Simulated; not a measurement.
# RbTlSe: a trial structure relaxed, part 2 of 4

Aim: relax RbTlSe from this start, LaSF type (P4/nmm, No. 129), and see where it ends.

DFT PBE, scalar-relativistic, plane waves, PAW.

## (3) A loose first relaxation (candidate A)

Input file input.yaml:

```yaml
crystal:
  lattice:
    - [4.6548669445, 0.0, 0.0]
    - [0.0, 4.6548669445, 0.0]
    - [0.0, 0.0, 8.0308495825]
  atoms:
    - { symbol: Rb, position: [0.5, 0.0, 0.2305] }
    - { symbol: Rb, position: [0.0, 0.5, 0.7695] }
    - { symbol: Tl, position: [0.5, 0.0, 0.648] }
    - { symbol: Tl, position: [0.0, 0.5, 0.352] }
    - { symbol: Se, position: [0.0, 0.0, 0.0] }
    - { symbol: Se, position: [0.5, 0.5, 0.0] }
basis:
  ecutwfc: 420
kpoints:
  mp_grid: { grid: [4, 4, 2] }
hamiltonian:
  xc: pbe
scf:
  occupations: { method: gaussian, width: 0.1 }
  lower_state_search: "off"
output:
  forces: true
  stress: true
  eigenvalues: true
relax:
  adjacent_minimum: "off"
  f_tol: 0.04
  max_steps: 70
  cell: { stress_tol: 0.4 }
```

Command:

```sh
dft run input.yaml --threads 1 --pin off --max-ram 2560MiB --backend cpu --events-out ev --progress --plain --runs-dir out
```

The log of the run:

```text
Warning: RAYON_NUM_THREADS=1 ignored (pool sized by the plan → 1); use --threads N
Engine: dft, x86_64-unknown-linux-gnu
Pseudopotentials: kind: paw
Pseudopotential: Rb, paw, valence charge 9, recommended cutoff 420 eV (normal), Rb.paw
Pseudopotential: Tl, paw, valence charge 13, recommended cutoff 420 eV (normal), Tl.paw
Pseudopotential: Se, paw, valence charge 16, recommended cutoff 420 eV (normal), Se.paw
Functional definition: PBE
  parameter kappa = 0.804
  parameter beta = 0.06672455060314922
  exchange = pbe_x(kappa = kappa, mu = beta*pi^2/3)
  correlation = pbe_c(beta = beta)
Crystal: 6 atoms, lattice volume = 174.011 Å³
Basis set: ecut = 420 eV, 3371 PW (Γ), exchange–correlation on 64×64×108 points (8 copies of the dense FFT grid, shifted against one another)
Bands: 46, of which v1, the nominal top of the filled ones, is band 38 counted from 1 (37 counted from 0)
Symmetry: 16 space group operations
Space group: P4/nmm (ITA 129), of the structure as read, at distance tolerance 5.6e-5 Å
k-points: 12 of 32
Non-local potential: Rb, projectors of the file, l = 0: 3, l = 1: 2, l = 2: 2
Non-local potential: Tl, projectors of the file, l = 0: 2, l = 1: 2, l = 2: 2, l = 3: 1
Non-local potential: Se, projectors of the file, l = 0: 2, l = 1: 2, l = 2: 3, l = 3: 1
PAW form: soft (Blöchl's): semilocal exchange-correlation on the pseudo side does not see the compensation charge
PAW one-centre angular grid: Rb, 110 points (default); XC on 64 Gauss nodes
PAW one-centre angular grid: Tl, 590 points (default); XC on 64 Gauss nodes
PAW one-centre angular grid: Se, 590 points (default); XC on 64 Gauss nodes
Initial density: superposition of atomic densities (neutral atoms: chi_scale 0, normalization atom), corrected by the library's trained network
Initial wavefunctions: pseudopotential atomic-orbital guess
Functional: x = pbe(κ = 0.804, μ = 0.2195149727645171), c = pbe(β = 0.06672455060314922)
SCF iter   1: F=—  HF=-40360.456119 eV  |F-HF|=—  |Δ(HF+E_count)|=         —  Δρ=1.99e-3  dr2=1.63e-2  ethr=1.77e-3  ⟨swp⟩=10.7  Hψ=2313  notcnv=0
preconditioner: auto → Kerker (q_TF=auto, 2.376 Å⁻¹)  [metal: Δε(μ)=0.094 eV  Ē_g=11.771 eV  σ=0.100 eV  W_gap=0.47  n_scr=38 (ndim 8)  ℏωp=20.3 eV  f_vac=0.000  D(μ)=7.01/eV (n_scr^D=46)]
SCF iter   2: F=—  HF=-40360.456488 eV  |F-HF|=—  |Δ(HF+E_count)|=   3.69e-4  Δρ=1.10e-3  dr2=4.31e-3  ethr=2.15e-5  ⟨swp⟩=2.3  Hψ=833  notcnv=0
SCF iter   3: F=—  HF=-40360.456084 eV  |F-HF|=—  |Δ(HF+E_count)|=   4.04e-4  Δρ=3.38e-4  dr2=3.84e-4  ethr=5.67e-6  ⟨swp⟩=2.0  Hψ=762  notcnv=0
SCF iter   4: F=—  HF=-40360.456086 eV  |F-HF|=—  |Δ(HF+E_count)|=   1.41e-6  Δρ=1.09e-4  dr2=5.33e-5  ethr=5.05e-7  ⟨swp⟩=2.0  Hψ=981  notcnv=0
SCF iter   5: F=—  HF=-40360.455998 eV  |F-HF|=—  |Δ(HF+E_count)|=   8.73e-5  Δρ=5.34e-5  dr2=1.10e-5  ethr=7.01e-8  ⟨swp⟩=2.0  Hψ=983  notcnv=0
SCF iter   6: F=—  HF=-40360.455998 eV  |F-HF|=—  |Δ(HF+E_count)|=   4.83e-7  Δρ=1.99e-5  dr2=6.94e-7  ethr=1.44e-8  ⟨swp⟩=2.9  Hψ=1030  notcnv=0
SCF iter   7: F=-40360.455998 eV  HF=-40360.455998 eV  |F-HF|=8.79e-9  |Δ(HF+E_count)|=   3.00e-7  Δρ=5.76e-6  dr2=8.51e-8  ethr=1.32e-10  ⟨swp⟩=10.2  Hψ=2633  notcnv=0
SCF 1 converged in 7 iterations: F = -40360.455998 eV  dr2 = 8.51e-8
relax step   1: F+E_penalty+E_count = -40360.45599800 eV  Δ(F+E_penalty+E_count) = +0.000e0 eV  max|allowed force component| = 1.048e0 eV/Å  Δτ_max = 0.0000 Å  P = +7.634 GPa  Ω = 174.011 Å³  (7 SCF iters, dr2 threshold 1.00e-7 eV, accepted)
Crystal: 6 atoms, lattice volume = 195.181 Å³
Basis set: ecut = 420 eV, 3807 PW (Γ), exchange–correlation on 64×64×108 points (8 copies of the dense FFT grid, shifted against one another)
Initial density: handed on by an earlier stage of this run
Initial wavefunctions: those handed on with the density
iter 1 solved again at ethr=1.63e-3 eV; its pass at ethr=3.10e-3 eV (dr2=1.24e0 eV) is discarded
SCF iter   1: F=—  HF=-40361.424792 eV  |F-HF|=—  |Δ(HF+E_count)|=         —  Δρ=1.04e-2  dr2=1.24e0  ethr=1.63e-3  ⟨swp⟩=1.0  Hψ=3349  notcnv=0
preconditioner: auto → Kerker (q_TF=auto, 2.331 Å⁻¹)  [metal: Δε(μ)=0.049 eV  Ē_g=11.530 eV  σ=0.100 eV  W_gap=0.26  n_scr=38 (ndim 8)  ℏωp=19.2 eV  f_vac=0.000  D(μ)=5.64/eV (n_scr^D=36)]
SCF iter   2: F=—  HF=-40361.340435 eV  |F-HF|=—  |Δ(HF+E_count)|=   8.44e-2  Δρ=3.45e-3  dr2=3.44e-2  ethr=1.63e-3  ⟨swp⟩=1.8  Hψ=566  notcnv=0
SCF iter   3: F=—  HF=-40361.333669 eV  |F-HF|=—  |Δ(HF+E_count)|=   6.77e-3  Δρ=1.98e-3  dr2=1.50e-2  ethr=4.53e-5  ⟨swp⟩=2.0  Hψ=921  notcnv=0
SCF iter   4: F=—  HF=-40361.332294 eV  |F-HF|=—  |Δ(HF+E_count)|=   1.37e-3  Δρ=1.18e-3  dr2=4.99e-3  ethr=1.98e-5  ⟨swp⟩=1.4  Hψ=698  notcnv=0
SCF iter   5: F=—  HF=-40361.331421 eV  |F-HF|=—  |Δ(HF+E_count)|=   8.73e-4  Δρ=3.66e-4  dr2=6.45e-4  ethr=6.56e-6  ⟨swp⟩=2.0  Hψ=972  notcnv=0
SCF iter   6: F=—  HF=-40361.331377 eV  |F-HF|=—  |Δ(HF+E_count)|=   4.33e-5  Δρ=8.41e-5  dr2=2.51e-5  ethr=8.49e-7  ⟨swp⟩=2.0  Hψ=840  notcnv=0
SCF iter   7: F=—  HF=-40361.331343 eV  |F-HF|=—  |Δ(HF+E_count)|=   3.47e-5  Δρ=2.73e-5  dr2=5.01e-6  ethr=3.31e-8  ⟨swp⟩=2.0  Hψ=983  notcnv=0
SCF iter   8: F=-40361.331344 eV  HF=-40361.331344 eV  |F-HF|=1.61e-7  |Δ(HF+E_count)|=   9.48e-7  Δρ=8.95e-6  dr2=3.73e-7  ethr=7.89e-10  ⟨swp⟩=9.1  Hψ=2791  notcnv=0
SCF 2 converged in 8 iterations: F = -40361.331344 eV  dr2 = 3.73e-7
relax step   2: F+E_penalty+E_count = -40361.33134359 eV  Δ(F+E_penalty+E_count) = -8.753e-1 eV  max|allowed force component| = 6.073e-1 eV/Å  Δτ_max = 0.1406 Å  P = +2.658 GPa  Ω = 195.181 Å³  energy of the carried Pulay correction = -2.181e-3 eV  (8 SCF iters, dr2 threshold 6.00e-7 eV, accepted)
Crystal: 6 atoms, lattice volume = 214.064 Å³
Basis set: ecut = 420 eV, 4179 PW (Γ), exchange–correlation on 64×64×108 points (8 copies of the dense FFT grid, shifted against one another)
SCF iter   1: F=—  HF=-40362.876267 eV  |F-HF|=—  |Δ(HF+E_count)|=         —  Δρ=2.33e-2  dr2=7.93e0  ethr=3.10e-3  ⟨swp⟩=8.8  Hψ=2490  notcnv=0
preconditioner: auto → Resta (q_TF=auto, 2.296 Å⁻¹)  ε∞=3.5  [insulator: Δε(μ)=0.202 eV  Ē_g=11.521 eV  σ=0.100 eV  W_gap=0.55  n_scr=36 (ndim 8)  ℏωp=18.3 eV  f_vac=0.000  D(μ)=1.98/eV (n_scr^D=6)  ε∞_Penn≈3.5]
SCF iter   2: F=—  HF=-40362.049154 eV  |F-HF|=—  |Δ(HF+E_count)|=   8.27e-1  Δρ=3.95e-3  dr2=1.71e-1  ethr=3.10e-3  ⟨swp⟩=2.5  Hψ=736  notcnv=0  defer=23
preconditioner: auto → Kerker (q_TF=auto, 2.296 Å⁻¹)  [metal: Δε(μ)=0.036 eV  Ē_g=11.361 eV  σ=0.100 eV  W_gap=0.19  n_scr=36 (ndim 8)  ℏωp=18.3 eV  f_vac=0.000  D(μ)=5.26/eV (n_scr^D=36)]
SCF iter   3: F=—  HF=-40362.038135 eV  |F-HF|=—  |Δ(HF+E_count)|=   1.10e-2  Δρ=1.75e-3  dr2=9.07e-3  ethr=2.25e-4  ⟨swp⟩=2.0  Hψ=782  notcnv=0  defer=23
SCF iter   4: F=—  HF=-40362.038539 eV  |F-HF|=—  |Δ(HF+E_count)|=   4.04e-4  Δρ=1.03e-3  dr2=3.34e-3  ethr=1.19e-5  ⟨swp⟩=2.2  Hψ=978  notcnv=0  defer=23
SCF iter   5: F=—  HF=-40362.039461 eV  |F-HF|=—  |Δ(HF+E_count)|=   9.23e-4  Δρ=3.57e-4  dr2=1.14e-3  ethr=4.39e-6  ⟨swp⟩=2.4  Hψ=862  notcnv=0  defer=23
SCF iter   6: F=—  HF=-40362.039554 eV  |F-HF|=—  |Δ(HF+E_count)|=   9.30e-5  Δρ=2.84e-4  dr2=9.07e-4  ethr=1.51e-6  ⟨swp⟩=2.0  Hψ=985  notcnv=0  defer=23
SCF iter   7: F=—  HF=-40362.039460 eV  |F-HF|=—  |Δ(HF+E_count)|=   9.41e-5  Δρ=9.23e-5  dr2=6.54e-5  ethr=1.19e-6  ⟨swp⟩=1.0  Hψ=529  notcnv=0  defer=23
SCF iter   8: F=—  HF=-40362.039479 eV  |F-HF|=—  |Δ(HF+E_count)|=   1.87e-5  Δρ=1.83e-5  dr2=1.61e-6  ethr=8.61e-8  ⟨swp⟩=2.7  Hψ=993  notcnv=0  defer=23
SCF iter   9: F=-40362.039477 eV  HF=-40362.039477 eV  |F-HF|=3.79e-7  |Δ(HF+E_count)|=   1.37e-6  Δρ=6.02e-6  dr2=1.93e-7  ethr=7.89e-10  ⟨swp⟩=14.2  Hψ=2997  notcnv=0
SCF 3 converged in 9 iterations: F = -40362.039477 eV  dr2 = 1.93e-7
relax step   3: F+E_penalty+E_count = -40362.03947709 eV  Δ(F+E_penalty+E_count) = -7.081e-1 eV  max|allowed force component| = 1.127e0 eV/Å  Δτ_max = 0.1687 Å  P = +0.701 GPa  Ω = 214.064 Å³  energy of the carried Pulay correction = -3.817e-3 eV  (9 SCF iters, dr2 threshold 6.00e-7 eV, accepted)
[... from here on, the SCF cycles and remarks between the steps are left out ...]
relax step   4: F+E_penalty+E_count = -40362.87255870 eV  Δ(F+E_penalty+E_count) = -8.331e-1 eV  max|allowed force component| = 1.402e0 eV/Å  Δτ_max = 0.1949 Å  P = -0.148 GPa  Ω = 225.456 Å³  energy of the carried Pulay correction = -4.693e-3 eV  (10 SCF iters, dr2 threshold 6.00e-7 eV, accepted)
relax step   5: F+E_penalty+E_count = -40363.67834256 eV  Δ(F+E_penalty+E_count) = -8.058e-1 eV  max|allowed force component| = 1.487e0 eV/Å  Δτ_max = 0.1949 Å  P = -0.498 GPa  Ω = 230.756 Å³  energy of the carried Pulay correction = -5.076e-3 eV  (10 SCF iters, dr2 threshold 6.00e-7 eV, accepted)
relax step   6: F+E_penalty+E_count = -40364.32489485 eV  Δ(F+E_penalty+E_count) = -6.466e-1 eV  max|allowed force component| = 1.083e0 eV/Å  Δτ_max = 0.1955 Å  P = -0.109 GPa  Ω = 229.386 Å³  energy of the carried Pulay correction = -4.979e-3 eV  (8 SCF iters, dr2 threshold 6.00e-7 eV, accepted)
relax step   7: F+E_penalty+E_count = -40364.59261557 eV  Δ(F+E_penalty+E_count) = -2.677e-1 eV  max|allowed force component| = 7.657e-1 eV/Å  Δτ_max = 0.2000 Å  P = -1.693 GPa  Ω = 248.474 Å³  energy of the carried Pulay correction = -6.256e-3 eV  (8 SCF iters, dr2 threshold 6.00e-7 eV, accepted)
relax step   8: F+E_penalty+E_count = -40364.83158747 eV  Δ(F+E_penalty+E_count) = -2.390e-1 eV  max|allowed force component| = 2.457e-1 eV/Å  Δτ_max = 0.1919 Å  P = -0.062 GPa  Ω = 236.121 Å³  energy of the carried Pulay correction = -5.449e-3 eV  (8 SCF iters, dr2 threshold 6.00e-7 eV, accepted)
relax step   9: F+E_penalty+E_count = -40364.87152247 eV  Δ(F+E_penalty+E_count) = -3.993e-2 eV  max|allowed force component| = 7.865e-2 eV/Å  Δτ_max = 0.1107 Å  P = -0.142 GPa  Ω = 234.607 Å³  energy of the carried Pulay correction = -5.345e-3 eV  (8 SCF iters, dr2 threshold 6.00e-7 eV, accepted)
relax step  10: F+E_penalty+E_count = -40364.87847788 eV  Δ(F+E_penalty+E_count) = -6.955e-3 eV  max|allowed force component| = 1.682e-2 eV/Å  Δτ_max = 0.0646 Å  P = +0.019 GPa  Ω = 230.906 Å³  energy of the carried Pulay correction = -5.087e-3 eV  (9 SCF iters, dr2 threshold 3.87e-7 eV, accepted)
relax step  11: F+E_penalty+E_count = -40364.92495264 eV  Δ(F+E_penalty+E_count) = -4.647e-2 eV  max|allowed force component| = 1.499e-2 eV/Å  Δτ_max = 0.0000 Å  P = +0.418 GPa  Ω = 230.906 Å³  stress off target by 6.12e-1 GPa  SCF on the basis re-selected at this cell (its energy is not comparable with the rows above)  (7 SCF iters)
relax step  12: F+E_penalty+E_count = -40364.93426649 eV  Δ(F+E_penalty+E_count) = -9.314e-3 eV  max|allowed force component| = 9.857e-3 eV/Å  Δτ_max = 0.0233 Å  P = +0.142 GPa  Ω = 235.438 Å³  energy of the carried Pulay correction = -3.612e-4 eV  (6 SCF iters, dr2 threshold 6.00e-7 eV, accepted)
iter 1 solved again at ethr=3.08e-7 eV; its pass at ethr=3.10e-3 eV (dr2=2.34e-4 eV) is discarded
SCF iter   1: F=—  HF=-40364.926021 eV  |F-HF|=—  |Δ(HF+E_count)|=         —  Δρ=2.51e-4  dr2=1.60e-5  ethr=3.08e-7  ⟨swp⟩=3.0  Hψ=3615  notcnv=0
preconditioner: auto → Resta (q_TF=auto, 2.260 Å⁻¹)  ε∞=3.2  [insulator: Δε(μ)=0.148 eV  Ē_g=11.646 eV  σ=0.100 eV  W_gap=0.66  n_scr=36 (ndim 8)  ℏωp=17.5 eV  f_vac=0.193  D(μ)=0.76/eV (n_scr^D=0)  ε∞_Penn≈3.2]
SCF iter   2: F=—  HF=-40364.932074 eV  |F-HF|=—  |Δ(HF+E_count)|=   6.05e-3  Δρ=1.27e-4  dr2=4.44e-6  ethr=2.10e-8  ⟨swp⟩=2.0  Hψ=863  notcnv=0
SCF iter   3: F=—  HF=-40364.933584 eV  |F-HF|=—  |Δ(HF+E_count)|=   1.51e-3  Δρ=8.07e-5  dr2=1.87e-6  ethr=5.84e-9  ⟨swp⟩=2.1  Hψ=849  notcnv=0
SCF iter   4: F=—  HF=-40364.934598 eV  |F-HF|=—  |Δ(HF+E_count)|=   1.01e-3  Δρ=1.64e-5  dr2=4.30e-7  ethr=2.46e-9  ⟨swp⟩=2.5  Hψ=868  notcnv=0
SCF iter   5: F=—  HF=-40364.934637 eV  |F-HF|=—  |Δ(HF+E_count)|=   3.86e-5  Δρ=2.22e-6  dr2=3.77e-8  ethr=5.66e-10  ⟨swp⟩=2.3  Hψ=1001  notcnv=0
SCF iter   6: F=—  HF=-40364.934637 eV  |F-HF|=—  |Δ(HF+E_count)|=   8.82e-8  Δρ=1.44e-6  dr2=2.25e-8  ethr=4.96e-11  ⟨swp⟩=2.0  Hψ=1009  notcnv=0
SCF iter   7: F=-40364.934637 eV  HF=-40364.934637 eV  |F-HF|=3.93e-10  |Δ(HF+E_count)|=   2.71e-8  Δρ=3.01e-7  dr2=1.12e-9  ethr=5.05e-12  ⟨swp⟩=3.9  Hψ=2319  notcnv=0
SCF 13 converged in 7 iterations: F = -40364.934637 eV  dr2 = 1.12e-9
relax step  13: F+E_penalty+E_count = -40364.93463719 eV  Δ(F+E_penalty+E_count) = -3.707e-4 eV  max|allowed force component| = 9.952e-3 eV/Å  Δτ_max = 0.0000 Å  P = +0.142 GPa  Ω = 235.438 Å³  stress off target by 2.78e-1 GPa  SCF on the basis re-selected at this cell (its energy is not comparable with the rows above)  (7 SCF iters)
basis re-selected at this cell: Δ(F+E_penalty+E_count) = -3.707e-4 eV, ΔP = +0.000 GPa vs the last step (what re-selecting the basis moved, of the pressure what is left beyond the Pulay correction that the steps carried, after the strain that the cell walked since its last selection, with what the two solves' SCF thresholds leave and, on support functions, any second-order correction that the steps lacked; it is no measure of the basis error at this ecutwfc). This SCF's stress stands 2.78e-1 GPa from its target on what of the cell is left free (relax.cell.stress_tol is 4.00e-1 GPa) and its largest allowed force component is 9.95e-3 eV/Å (relax.f_tol is 4.00e-2 eV/Å): within both
SCF converged after 7 iterations
Free energy (F): -40364.934637 eV
Harris-Foulkes:  -40364.934637 eV  (|F-HF|=3.93e-10)
Internal energy: -40364.930733 eV  (E = F + TS)
E sigma→0 (E₀):  -40364.932685 eV
Entropy (-TS):   -0.003904 eV (-0.651 meV/atom)
Fermi energy:    5.463295 eV
--- Per-component energies (eV) ---
  E_band       = -1071.866232
  E_kinetic    = 1289.412082
  E_local      = -10880.350282  (includes V_loc(G=0)·N_el)
  E_nonlocal   = -211.057810
  E_hartree    = 4832.992786
  E_xc         = -931.693402
  E_vxc        = -755.079863  (∫ρ·V_xc dr)
  E_paw        = -29386.424045  (= ΣΔE_a)
  E_vpaw       = -180.777650  (= ΣTr[D̂ρ^β])
  E_aug_tail   = -0.001131  (compensation charges beyond the density's cutoff)
  E_ewald      = -5077.808931
  E_smearing   = -0.003904  (= −TS)
  E_closure    = 0.000000  (closes the sum)
  Σ components = -40364.934637   (vs F -40364.934637, Δ=0.00e0)
--- Forces (eV/Å), atoms counted from 1 ---
  atom   1  Rb     0.00000000     0.00000000     0.00528704
  atom   2  Rb     0.00000000     0.00000000    -0.00528704
  atom   3  Tl     0.00000000     0.00000000     0.00995233
  atom   4  Tl     0.00000000     0.00000000    -0.00995233
  atom   5  Se     0.00000000     0.00000000     0.00000000
  atom   6  Se     0.00000000     0.00000000     0.00000000
  max |Σ_I F_I| component: 1.39e-17 eV/Å
--- Stress (GPa, compression-positive) ---
        0.277955       0.000000       0.000000
        0.000000       0.277955       0.000000
        0.000000       0.000000      -0.129042
  P = ⅓ Tr σ = 0.1423 GPa (1.423 kbar)
--- Band table (eV; the first three rows and the last of 12) ---
  k-point 0: bands = ["-41.0234", "-41.0233", "-41.0222", "-41.0216", "-41.0184", "-41.0184", "-41.0183", "-41.0183", "-41.0154", "-41.0152", "-21.9954", "-21.9928", "-6.9264", "-6.3173", "-6.1586", "-6.1351", "-6.1351", "-6.1110", "-6.1110", "-5.8632", "-5.6516", "-5.6516", "-5.6267", "-5.6152", "-5.6152", "-5.6060", "-5.5971", "-5.5824", "-5.5824", "-4.9968", "-0.4293", "0.6208", "2.7439", "2.7439", "4.2359", "4.6791", "4.6791", "4.7831", "6.0854", "7.2886", "8.3230", "8.3230", "8.6998", "8.6998", "8.9116", "9.5884"]
  k-point 1: bands = ["-41.0234", "-41.0233", "-41.0222", "-41.0216", "-41.0184", "-41.0184", "-41.0183", "-41.0183", "-41.0154", "-41.0152", "-21.9944", "-21.9937", "-6.9370", "-6.3168", "-6.2429", "-6.1330", "-6.1330", "-6.1195", "-6.1195", "-5.9090", "-5.6484", "-5.6484", "-5.6104", "-5.6104", "-5.6065", "-5.5967", "-5.5828", "-5.5658", "-5.4785", "-4.9968", "-0.4929", "0.7927", "2.7313", "2.7313", "4.2003", "4.6458", "4.6458", "4.8757", "5.5035", "6.8630", "8.1416", "8.1416", "9.9104", "9.9104", "9.9689", "10.1432"]
  k-point 2: bands = ["-41.0234", "-41.0233", "-41.0221", "-41.0217", "-41.0184", "-41.0184", "-41.0183", "-41.0183", "-41.0154", "-41.0153", "-21.9947", "-21.9929", "-6.8670", "-6.4824", "-6.1712", "-6.1587", "-6.1491", "-6.1328", "-6.0128", "-5.8214", "-5.6474", "-5.6381", "-5.6304", "-5.6213", "-5.6204", "-5.6024", "-5.5717", "-5.5615", "-5.4998", "-5.0718", "-0.4050", "0.3310", "2.9386", "2.9404", "3.9221", "4.2554", "4.6702", "4.7994", "6.6510", "7.3432", "8.1466", "8.2063", "8.2956", "8.4870", "10.2302", "10.2352"]
  k-point 11: bands = ["-41.0233", "-41.0233", "-41.0219", "-41.0219", "-41.0184", "-41.0184", "-41.0183", "-41.0183", "-41.0153", "-41.0153", "-21.9930", "-21.9930", "-6.6830", "-6.6830", "-6.2265", "-6.2265", "-6.1652", "-6.1652", "-5.8975", "-5.8975", "-5.6057", "-5.6057", "-5.6015", "-5.6015", "-5.5939", "-5.5939", "-5.5701", "-5.5701", "-5.2101", "-5.2101", "-0.6253", "-0.6253", "3.4397", "3.4397", "3.7273", "3.7273", "5.3598", "5.3598", "7.6227", "7.6227", "7.8197", "7.8197", "8.3991", "8.3991", "10.2438", "10.2438"]
--- Relaxed structure (11 steps of the walk, 11 accepted, 2 SCFs on fresh bases) ---
  F+E_penalty+E_count = -40364.93463719 eV   max|allowed force component| = 9.952e-3 eV/Å   (the final SCF, on the basis selected at the relaxed cell)
  cell:  # Å, volume = 235.4381 Å³
    - [5.531978283435484, 3.21158243954839e-33, 0.0]
    - [3.21158243954839e-33, 5.531978283435484, 0.0]
    - [0.0, 0.0, 7.6933563545306916]
  atoms:
    - { symbol: Rb, position: [0.5, -4.4714675815069774e-36, 0.2739729049638249] }
    - { symbol: Rb, position: [3.8142157201288016e-35, 0.5, 0.7260270950361747] }
    - { symbol: Tl, position: [0.5, 8.458077232488979e-36, 0.8048746120726691] }
    - { symbol: Tl, position: [2.311156135501775e-35, 0.5, 0.19512538792733083] }
    - { symbol: Se, position: [-6.852658751417849e-35, 1.3468275847912444e-36, -4.702650960555262e-35] }
    - { symbol: Se, position: [0.5, 0.5, -6.182768195152336e-36] }
```

It took 2.5 min on 1 thread of Intel Xeon Platinum 8375C at 2.90GHz (Ice Lake), shared host; peak memory 0.58 GiB.

The steps of the relaxation:

| step | E - E(step 1) (eV/cell) | largest force component (eV/Å) | pressure (GPa) | volume (Å³) |
| --- | --- | --- | --- | --- |
| 1 | 0.0000 | 1.0478 | 7.63 | 174.01 |
| 2 | -0.8753 | 0.6073 | 2.66 | 195.18 |
| 3 | -1.5835 | 1.1265 | 0.70 | 214.06 |
| 4 | -2.4166 | 1.4015 | -0.15 | 225.46 |
| 5 | -3.2223 | 1.4875 | -0.50 | 230.76 |
| 6 | -3.8689 | 1.0826 | -0.11 | 229.39 |
| 7 | -4.1366 | 0.7657 | -1.69 | 248.47 |
| 8 | -4.3756 | 0.2457 | -0.06 | 236.12 |
| 9 | -4.4155 | 0.0786 | -0.14 | 234.61 |
| 10 | -4.4225 | 0.0168 | 0.02 | 230.91 |
| 11 | -4.4690 | 0.0150 | 0.42 | 230.91 |
| 12 | -4.4783 | 0.0099 | 0.14 | 235.44 |
| 13 | -4.4786 | 0.0100 | 0.14 | 235.44 |

Step 1 is the start. Steps 11, 13 each repeat the geometry before them on a plane-wave basis chosen anew, so the energy can jump there without any move.

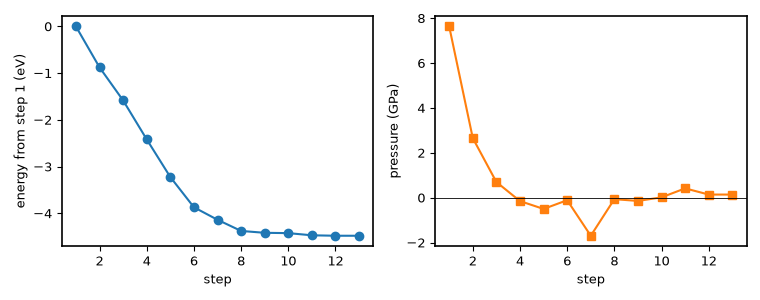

Energy and pressure along the relaxation.

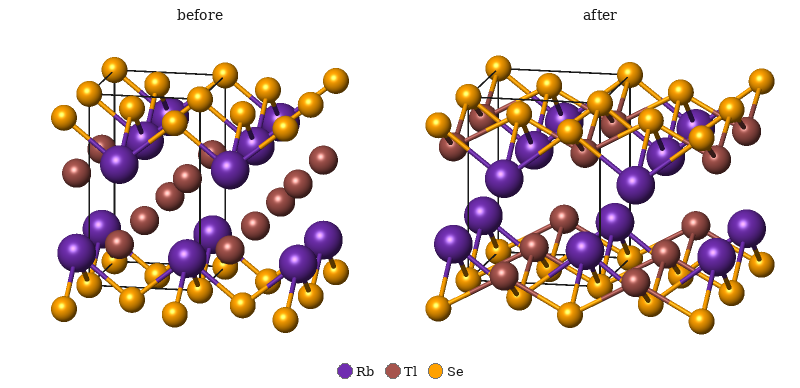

Before and after, at one scale.

|  | before | after | change |
| --- | --- | --- | --- |
| a (Å) | 4.655 | 5.532 | +18.8 % |
| b (Å) | 4.655 | 5.532 | +18.8 % |
| c (Å) | 8.031 | 7.693 | -4.2 % |
| volume (Å³/atom) | 29.00 | 39.24 | +35.3 % |
| shortest distance (Å) | 2.974 | 3.147 | +5.8 % |
| space group (0.01 Å) | P4/nmm | P4/nmm | same |

The run keeps the 16 symmetry operations of the start, so it could not have lowered the symmetry.

(Continued in part 3 of 4.)
